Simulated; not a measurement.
**Run report: Hf₂NO₃, single-point calculation**

- system: Hf₂NO₃ (slab, 6 atoms in the cell)
- method: DFT, PBE, dispersion d3bj, plane waves, PAW, PAW set soft_1, spin-polarised

Figures and captions count atoms from 1; the log counts them from 0 in places.

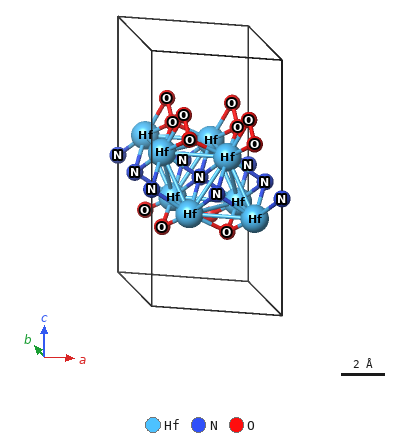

*The input geometry (ball-and-stick view of the 2 × 2 repeat of the cell, with the vacuum cut short, seen slightly off an axis). An atom can appear more than once, as a periodic image.*

**Key numbers**

```csv
quantity,value
outcome,converged
electrons treated,75
free energy,−33534.6345 eV
Fermi energy,2.630 eV
gap on the k-point mesh,none (metallic)
net moment of the cell,0.00 μB
integrated absolute moment,0.00 μB
largest force (length of the vector),1.322 eV/Å
hardware,"1 thread of Intel Xeon @ 2.50GHz (Skylake/Cascade Lake), 32 GiB of memory available, shared host"
wall time,82 s
peak memory,0.79 GiB
```

Settings chosen away from the usual ones: scf.mixing.preconditioner set to ldos; basis.ecutwfc removed. The program warns: some starting moments were not kept. Spin–orbit coupling is left out, which matters for Hf.

**Input**
```yaml
crystal:
  lattice:
    - [3.2143018404, 0.0, 0.0]
    - [-1.6071509202, 2.7836670492, 0.0]
    - [0.0, 0.0, 20.1530013611]
  atoms:
    - { symbol: Hf, position: [0.3333333333, 0.6666666667, 0.3802011513] }
    - { symbol: Hf, position: [0.6666666667, 0.3333333333, 0.2476458445] }
    - { symbol: "N", position: [0.0, 0.0, 0.3139234979] }
    - { symbol: O, position: [0.6666666667, 0.3333333333, 0.4293653936] }
    - { symbol: O, position: [0.3333333333, 0.6666666667, 0.1984816022] }
    - { symbol: O, position: [0.6666666667, 0.6666666667, 0.4747268746], spin: 2.0 }
kpoints:
  mp_grid: { grid: [9, 9, 1] }
hamiltonian:
  xc: pbe
  pseudopotentials: { kind: paw, paw: { folder: soft_1 } }
  dispersion: d3bj
scf:
  occupations: { method: gaussian, width: 0.1 }
  mixing: { preconditioner: ldos }
output:
  forces: true
  eigenvalues: true
magnetization:
  spin_polarized: true
efield:
  axis: 3
  dipole_correction: true
  ramp_width: 0.04
```

Command:
```bash
dft run input.yaml --threads 1 --pin off --max-ram 3072MiB --backend cpu --events-out ev --progress --plain --runs-dir out
```

**The program's output**
```
Engine: dft, x86_64-unknown-linux-gnu
Pseudopotentials: kind: paw
Pseudopotential: Hf, paw, valence charge 26, recommended cutoff 420 eV (normal), [file]
Pseudopotential: N, paw, valence charge 5, recommended cutoff 420 eV (normal), [file]
Pseudopotential: O, paw, valence charge 6, recommended cutoff 420 eV (normal), [file]
Functional definition: PBE
  parameter kappa = 0.804
  parameter beta = 0.06672455060314922
  exchange = pbe_x(kappa = kappa, mu = beta*pi^2/3)
  correlation = pbe_c(beta = beta)
Crystal: 6 atoms, lattice volume = 180.320 Å³
Basis set: ecut = 420 eV, 3571 PW (Γ), exchange–correlation on 48×48×270 points (8 copies of the dense FFT grid, shifted against one another)
Bands: 47, of which v1, the nominal top of the filled ones, is band 38 counted from 1 (37 counted from 0)
Symmetry: 1 space group operations
k-points: 41 of 81 (time reversal used)
Non-local potential: Hf, projectors of the file, l = 0: 3, l = 1: 2, l = 2: 2, l = 3: 3
Non-local potential: N, projectors of the file, l = 0: 2, l = 1: 2, l = 2: 1
Non-local potential: O, projectors of the file, l = 0: 2, l = 1: 2, l = 2: 1
PAW form: soft (Blöchl's): semilocal exchange-correlation on the pseudo side does not see the compensation charge
PAW one-centre angular grid: Hf, 590 points (default); XC on 64 Gauss nodes
PAW one-centre angular grid: N, 110 points (default); XC on 64 Gauss nodes
PAW one-centre angular grid: O, 110 points (default); XC on 64 Gauss nodes
Initial density: superposition of atomic densities (neutral atoms: chi_scale 0, normalization atom)
Starting moments: Σ|m| = 2 μB on 1 of 6 sites
Initial wavefunctions: pseudopotential atomic-orbital guess
Functional: x = pbe(κ = 0.804, μ = 0.2195149727645171), c = pbe(β = 0.06672455060314922)
spin=Collinear: LDOS preconditioning applied to the charge; magnetization (m = ρ↑ − ρ↓) channel mixes plain (no charge-response kernel on spin).
SCF iter   1: F=—  HF=-33538.906898 eV  |F-HF|=—  |Δ(HF+E_count)|=         —  Δρ=6.89e-2 (↑6.39e-2 ↓6.89e-2)  dr2=1.85e1  dr2_m=2.96e0  M=0.030 μB ∫|m|=0.241 μB  β_m=0.30  ethr=3.10e-3  p=-0.000 e·Å  D=-2.84e-6 V/Å  ΔV_dip=0.00 eV  dr2_dipole=2.48e-2  V_vac-E_F(+/−)=6.44/6.44 eV  ⟨swp⟩=7.3  Hψ=16293  notcnv=0
Mixer restart at iter 1: flushing history
efield: sawtooth ramp at fractional position 0.8166 (placed from the atoms, in the widest stretch of the axis that holds none; the zero of the levels goes with the place), width 0.0400; the density the first Hamiltonian is built on has a dipole p = -0.000 e·Å; the dipole correction subtracts the counter field D = -2.84e-6 V/Å, which shifts the + side's vacuum level by +0.00 eV against the − side's; the planar-averaged density in the ramp window peaks in size at 1.1e-5 e/Å³
SCF iter   2: F=—  HF=-33535.045801 eV  |F-HF|=—  |Δ(HF+E_count)|=    3.86e0  Δρ=3.98e-2 (↑3.63e-2 ↓3.98e-2)  dr2=3.18e0  dr2_m=1.55e0  M=0.030 μB ∫|m|=0.195 μB  β_m=0.42  ethr=3.10e-3  p=-0.034 e·Å  D=-3.41e-2 V/Å  ΔV_dip=0.69 eV  dr2_dipole=2.96e-3  V_vac-E_F(+/−)=6.00/5.31 eV  ⟨swp⟩=3.0  Hψ=8300  notcnv=0  defer=179
SCF iter   3: F=—  HF=-33534.602112 eV  |F-HF|=—  |Δ(HF+E_count)|=   4.44e-1  Δρ=1.61e-2 (↑1.61e-2 ↓1.60e-2)  dr2=2.03e-1  dr2_m=3.34e-1  M=0.024 μB ∫|m|=0.116 μB  β_m=0.56  ethr=3.10e-3  p=-0.065 e·Å  D=-6.53e-2 V/Å  ΔV_dip=1.32 eV  dr2_dipole=5.44e-3  V_vac-E_F(+/−)=5.97/4.65 eV  ⟨swp⟩=2.1  Hψ=7363  notcnv=0  defer=196
SCF iter   4: F=—  HF=-33534.636342 eV  |F-HF|=—  |Δ(HF+E_count)|=   3.42e-2  Δρ=4.02e-3 (↑4.02e-3 ↓3.45e-3)  dr2=2.47e-2  dr2_m=1.77e-2  M=0.009 μB ∫|m|=0.041 μB  β_m=0.61  ethr=2.71e-4  p=-0.088 e·Å  D=-8.87e-2 V/Å  ΔV_dip=1.79 eV  dr2_dipole=5.42e-3  V_vac-E_F(+/−)=6.44/4.65 eV  ⟨swp⟩=2.5  Hψ=7422  notcnv=0  defer=195
SCF iter   5: F=—  HF=-33534.635396 eV  |F-HF|=—  |Δ(HF+E_count)|=   9.46e-4  Δρ=9.35e-4 (↑8.16e-4 ↓9.35e-4)  dr2=3.92e-3  dr2_m=7.77e-4  M=0.004 μB ∫|m|=0.016 μB  β_m=0.59  ethr=3.30e-5  p=-0.101 e·Å  D=-1.02e-1 V/Å  ΔV_dip=2.05 eV  dr2_dipole=9.61e-4  V_vac-E_F(+/−)=6.60/4.56 eV  ⟨swp⟩=3.0  Hψ=9150  notcnv=0  defer=190
SCF iter   6: F=—  HF=-33534.634534 eV  |F-HF|=—  |Δ(HF+E_count)|=   8.63e-4  Δρ=3.65e-4 (↑3.19e-4 ↓3.65e-4)  dr2=1.14e-3  dr2_m=8.32e-5  M=0.002 μB ∫|m|=0.007 μB  β_m=0.56  ethr=5.23e-6  p=-0.104 e·Å  D=-1.04e-1 V/Å  ΔV_dip=2.10 eV  dr2_dipole=2.53e-4  V_vac-E_F(+/−)=6.64/4.55 eV  ⟨swp⟩=2.2  Hψ=7097  notcnv=0  defer=190
SCF iter   7: F=—  HF=-33534.634478 eV  |F-HF|=—  |Δ(HF+E_count)|=   5.54e-5  Δρ=1.15e-4 (↑1.06e-4 ↓1.15e-4)  dr2=1.20e-4  dr2_m=5.93e-6  M=0.001 μB ∫|m|=0.003 μB  β_m=0.63  ethr=1.52e-6  p=-0.105 e·Å  D=-1.05e-1 V/Å  ΔV_dip=2.12 eV  dr2_dipole=2.82e-5  V_vac-E_F(+/−)=6.65/4.53 eV  ⟨swp⟩=2.2  Hψ=6433  notcnv=0  defer=191
SCF iter   8: F=—  HF=-33534.634518 eV  |F-HF|=—  |Δ(HF+E_count)|=   4.03e-5  Δρ=3.26e-5 (↑3.26e-5 ↓3.08e-5)  dr2=7.49e-6  dr2_m=1.58e-7  M=0.001 μB ∫|m|=0.001 μB  β_m=0.68  ethr=1.60e-7  p=-0.105 e·Å  D=-1.05e-1 V/Å  ΔV_dip=2.12 eV  dr2_dipole=1.10e-6  V_vac-E_F(+/−)=6.65/4.53 eV  ⟨swp⟩=2.1  Hψ=5862  notcnv=0  defer=191
SCF iter   9: F=—  HF=-33534.634515 eV  |F-HF|=—  |Δ(HF+E_count)|=   3.35e-6  Δρ=1.03e-5 (↑1.03e-5 ↓9.45e-6)  dr2=3.89e-7  dr2_m=3.76e-8  M=0.000 μB ∫|m|=0.000 μB  β_m=0.70  ethr=9.99e-9  p=-0.105 e·Å  D=-1.05e-1 V/Å  ΔV_dip=2.12 eV  dr2_dipole=4.62e-8  V_vac-E_F(+/−)=6.65/4.53 eV  ⟨swp⟩=2.2  Hψ=6815  notcnv=0  defer=191
SCF iter  10: F=—  HF=-33534.634516 eV  |F-HF|=—  |Δ(HF+E_count)|=   4.96e-7  Δρ=4.42e-6 (↑3.57e-6 ↓4.42e-6)  dr2=1.21e-7  dr2_m=1.07e-8  M=0.000 μB ∫|m|=0.000 μB  β_m=0.67  ethr=5.19e-10  p=-0.105 e·Å  D=-1.05e-1 V/Å  ΔV_dip=2.12 eV  dr2_dipole=1.56e-8  V_vac-E_F(+/−)=6.65/4.53 eV  ⟨swp⟩=3.4  Hψ=8827  notcnv=0  defer=191
SCF iter  11: F=—  HF=-33534.634516 eV  |F-HF|=—  |Δ(HF+E_count)|=   1.51e-7  Δρ=1.88e-6 (↑1.88e-6 ↓1.81e-6)  dr2=6.36e-9  dr2_m=3.02e-9  M=0.000 μB ∫|m|=0.000 μB  β_m=0.63  ethr=1.61e-10  p=-0.105 e·Å  D=-1.05e-1 V/Å  ΔV_dip=2.12 eV  dr2_dipole=1.79e-10  V_vac-E_F(+/−)=6.65/4.53 eV  ⟨swp⟩=2.3  Hψ=7001  notcnv=0  defer=191
SCF iter  12: F=—  HF=-33534.634516 eV  |F-HF|=—  |Δ(HF+E_count)|=   9.86e-8  Δρ=1.03e-6 (↑1.03e-6 ↓5.95e-7)  dr2=2.60e-9  dr2_m=7.48e-10  M=0.000 μB ∫|m|=0.000 μB  β_m=0.60  ethr=8.48e-12  p=-0.105 e·Å  D=-1.05e-1 V/Å  ΔV_dip=2.12 eV  dr2_dipole=2.53e-10  V_vac-E_F(+/−)=6.65/4.53 eV  ⟨swp⟩=3.2  Hψ=9068  notcnv=0  defer=191
SCF iter  13: F=—  HF=-33534.634516 eV  |F-HF|=—  |Δ(HF+E_count)|=   1.30e-8  Δρ=4.55e-7 (↑3.80e-7 ↓4.55e-7)  dr2=1.85e-10  dr2_m=2.29e-10  M=0.000 μB ∫|m|=0.000 μB  β_m=0.69  ethr=3.46e-12  p=-0.105 e·Å  D=-1.05e-1 V/Å  ΔV_dip=2.12 eV  dr2_dipole=2.48e-13  V_vac-E_F(+/−)=6.65/4.53 eV  ⟨swp⟩=13.6  Hψ=19073  notcnv=0
SCF iter  14: F=-33534.634516 eV  HF=-33534.634516 eV  |F-HF|=1.24e-10  |Δ(HF+E_count)|=  6.98e-10  Δρ=2.32e-7 (↑2.32e-7 ↓1.62e-7)  dr2=7.57e-11  dr2_m=4.91e-11  M=0.000 μB ∫|m|=0.000 μB  ethr=1.00e-12  p=-0.105 e·Å  D=-1.05e-1 V/Å  ΔV_dip=2.12 eV  dr2_dipole=6.90e-12  V_vac-E_F(+/−)=6.65/4.53 eV  ⟨swp⟩=4.0  Hψ=9009  notcnv=0
SCF 1 converged in 14 iterations: F = -33534.634516 eV  dr2 = 7.57e-11
  greatest PAW one-centre occupation: 0.999 electrons in one spin orbital (limit 2), on the Hf atom at site 1 (counted from 0), in its partial waves of l = 0
```

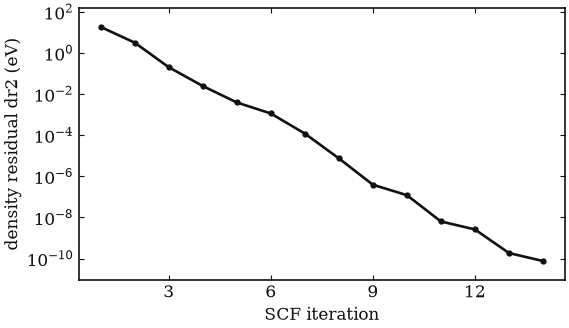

*Convergence of the self-consistent field: density residual dr2 against the SCF iteration.*

The residual falls at every step.

```
WARN: the starting moments were not kept: the SCF closed with an absolute magnetisation of 2.2e-5 μB, where they sum to 2 μB in size (1 site). That is at most 0.1 of that sum. Measured as dr2_m measures the in/out step, that magnetisation stands 4.6e-11 eV from none, at or under the dr2_threshold of 1.0e-7 eV: it is no larger than a step whose dr2_m would equal this threshold. The system may hold no moment; this SCF shows only that its start led to no more than that. To try another start: raise the starting moments (crystal.atoms[].spin, magnetization.per_species, magnetization.initial_magnetization, or on a non-collinear deck that types none of these the spinor_matrix: blocks that start its atoms; where the total moment is fixed, keep their sum and leave initial_magnetization as it is; typed ones take the place of any that the run laid by itself, positive ones on a crystal's lanthanoids without a Hubbard term where scf.initial_density.shell_occupations: [] is typed) or, if the notice of its spin-set hold's release reads "site moments contracting" or "site moments show no strong build", lengthen the hold (scf.mixing.spin_hold: { on: { confirm: 4 } }). Each may lead to a state that holds a moment. A second SCF, from the converged charge density, with the starting moments and any scf.initial_density.shell_occupations laid on it anew, would have followed, and was not run: the deck does not ask for one (magnetization.retry_lost_moments is false, the default). To let it run, set magnetization.retry_lost_moments: true and run the deck again, where that key's refused combinations let it; where memory then withholds it, that run's warning says so.
SCF converged after 14 iterations
Magnetization: 0.0000 μB (37.5000 up, 37.5000 down)
Absolute magnetization: 0.0000 μB (∫|ρ↑−ρ↓|, with the PAW one-centre terms)
Spin contamination: 0.0000 ħ² per cell (⟨S²⟩ above its minimum at these occupations)
Per-site moments (μB) at R_I (Å): [(1.5877669320361905e-6, 0.8677818394079749), (2.6331751852456117e-6, 0.867781839407975), (-2.8642571123099477e-6, 0.9431728929921112), (7.512976640256615e-7, 0.580977727256865), (7.407753051429538e-7, 0.867781839407975), (3.608765191911827e-7, 0.580977727256865)]
Free energy (F): -33534.634516 eV
Harris-Foulkes:  -33534.634516 eV  (|F-HF|=1.24e-10)
Internal energy: -33534.625667 eV  (E = F + TS)
E sigma→0 (E₀):  -33534.630091 eV
Entropy (-TS):   -0.008849 eV (-1.475 meV/atom)
Fermi energy:    2.629672 eV
Dipole field:    D = -0.105272 V/Å  (p = -0.104904 e·Å, saw-weighted, corrected)
Work function:   Φ+ = 6.6470 eV   Φ− = 4.5256 eV
Levels:          The Fermi level and band energies are counted from a zero that moves with the ramp; work functions are not
--- Per-component energies (eV) ---
  E_band       = -1080.723991
  E_kinetic    = 1451.256348
  E_local      = -107126.216104  (includes V_loc(G=0)·N_el)
  E_nonlocal   = 317.446836
  E_hartree    = 52706.092598
  E_xc         = -807.793608
  E_vxc        = -859.996377  (∫ρ·V_xc dr)
  E_paw        = -16013.601243  (= ΣΔE_a)
  E_vpaw       = -273.852362  (= ΣTr[D̂ρ^β])
  E_aug_tail   = 0.003219  (compensation charges beyond the density's cutoff)
  E_efield     = 0.005522  (sawtooth field / dipole correction)
  E_vefield    = -1.550907  (∫n·V_field dr)
  E_ewald      = 35939.280989
  E_disp       = -1.100225  (pairwise vdW)
  E_smearing   = -0.008849  (= −TS)
  E_closure    = 0.000000  (closes the sum)
  Σ components = -33534.634516   (vs F -33534.634516, Δ=0.00e0)
--- Forces (eV/Å), atoms counted from 1 ---
  atom   1  Hf     0.45382530     0.28478551     1.05223740
  atom   2  Hf    -0.27617335    -0.13755487     0.07519274
  atom   3  N      0.04941101     0.11970623    -0.04453703
  atom   4  O      0.47937544    -0.64422610    -1.05023912
  atom   5  O      0.15586370     0.12102990    -0.02387144
  atom   6  O     -0.86230169     0.25625827    -0.00878411
  max |Σ_I F_I| component: 1.56e-6 eV/Å
--- Band table (eV; the first three rows and the last of 82) ---
  k-point 0 ↑: bands = ["-60.6216", "-60.5209", "-29.6527", "-29.2682", "-29.0866", "-29.0746", "-29.0501", "-29.0324", "-21.6570", "-17.3005", "-14.1959", "-13.3417", "-10.4925", "-10.4906", "-10.4815", "-10.4423", "-10.4376", "-10.4283", "-10.3995", "-10.3961", "-10.3920", "-10.3648", "-10.3262", "-10.3091", "-10.2956", "-10.1989", "-6.2906", "-5.2350", "-5.0322", "-3.8622", "-3.5828", "-3.5677", "-1.6934", "-1.2320", "-1.1644", "-0.6747", "0.8185", "2.8590", "3.2443", "3.6576", "4.3101", "5.0998", "5.1652", "5.9557", "6.3241", "6.8275", "7.0670"]
  k-point 1 ↑: bands = ["-60.6169", "-60.5164", "-29.6214", "-29.3067", "-29.1545", "-29.1334", "-29.0930", "-29.0468", "-21.5989", "-17.2068", "-14.1421", "-13.4227", "-10.4892", "-10.4850", "-10.4771", "-10.4476", "-10.4384", "-10.4256", "-10.4060", "-10.3940", "-10.3854", "-10.3610", "-10.3343", "-10.3145", "-10.2974", "-10.2225", "-6.3142", "-5.1205", "-4.9404", "-3.8887", "-3.6592", "-3.4824", "-1.9144", "-1.4646", "-1.3496", "-0.4391", "0.7294", "2.9578", "3.1513", "3.8181", "4.5923", "5.1652", "5.6462", "5.9117", "6.4213", "6.9635", "7.2202"]
  k-point 2 ↑: bands = ["-60.6050", "-60.5049", "-29.5548", "-29.4816", "-29.3870", "-29.1799", "-29.1363", "-29.0781", "-21.4647", "-17.0107", "-14.0911", "-13.5067", "-10.4772", "-10.4708", "-10.4660", "-10.4559", "-10.4419", "-10.4248", "-10.4210", "-10.3855", "-10.3766", "-10.3552", "-10.3449", "-10.3270", "-10.3003", "-10.2627", "-6.2628", "-5.0590", "-4.7895", "-4.0686", "-3.6613", "-3.2881", "-2.5535", "-1.7321", "-1.5419", "-0.0799", "0.7555", "2.4124", "3.7366", "4.3209", "5.1358", "5.4708", "6.0063", "6.4535", "6.7303", "7.3707", "7.6149"]
  k-point 40 ↓: bands = ["-60.5846", "-60.4849", "-29.8627", "-29.7188", "-29.3622", "-29.3010", "-29.2138", "-29.1111", "-21.3510", "-16.7964", "-13.8237", "-13.2419", "-10.4766", "-10.4664", "-10.4570", "-10.4499", "-10.4345", "-10.4295", "-10.4054", "-10.3920", "-10.3725", "-10.3417", "-10.3225", "-10.3129", "-10.3045", "-10.2635", "-6.1957", "-5.7292", "-4.7224", "-4.0361", "-3.5149", "-3.2548", "-2.7830", "-2.2586", "-1.8127", "-0.6711", "0.7739", "2.6710", "4.2641", "5.3792", "5.6695", "6.0468", "6.7365", "6.9177", "7.7470", "8.1179", "8.9370"]
```

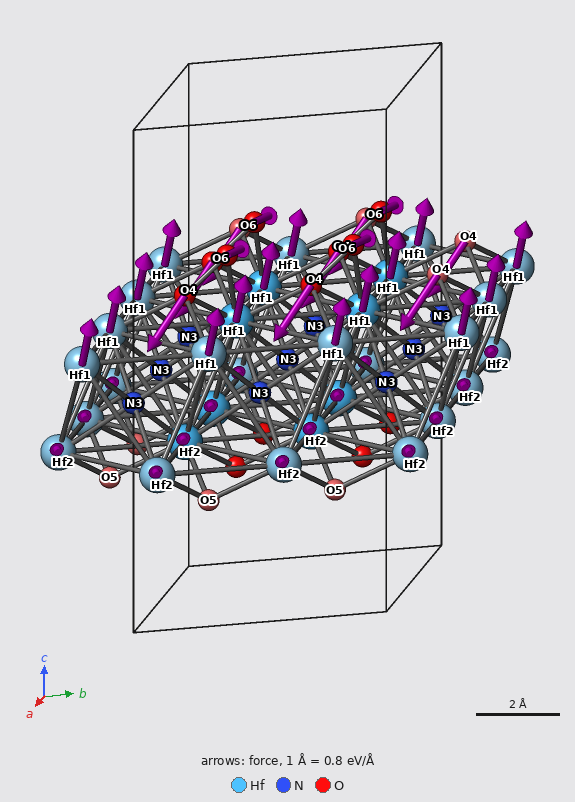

*Forces on the atoms as pink arrows (ball-and-stick view of the 2 × 2 repeat of the cell, with the vacuum cut short, seen slightly off an axis; neighbours outside the cell are drawn fainter; atoms are numbered from 1 in the order of the input).*

The largest act on O4 (1.32 eV/Å); Hf1 (1.18 eV/Å); O6 (0.90 eV/Å). The geometry is not a stationary point of this energy.

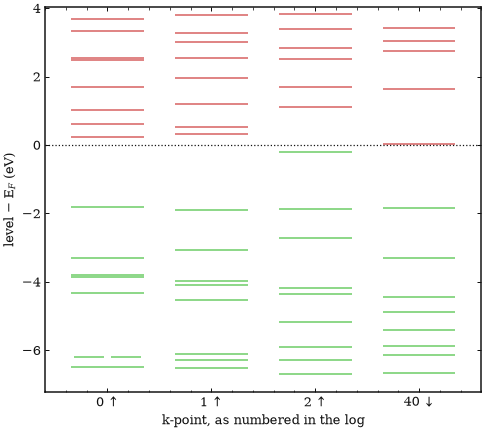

*Kohn–Sham levels near the Fermi level (dotted) at the few k-points that the log prints; levels within 0.02 eV of each other stand side by side.*

The system is metallic on the full mesh.
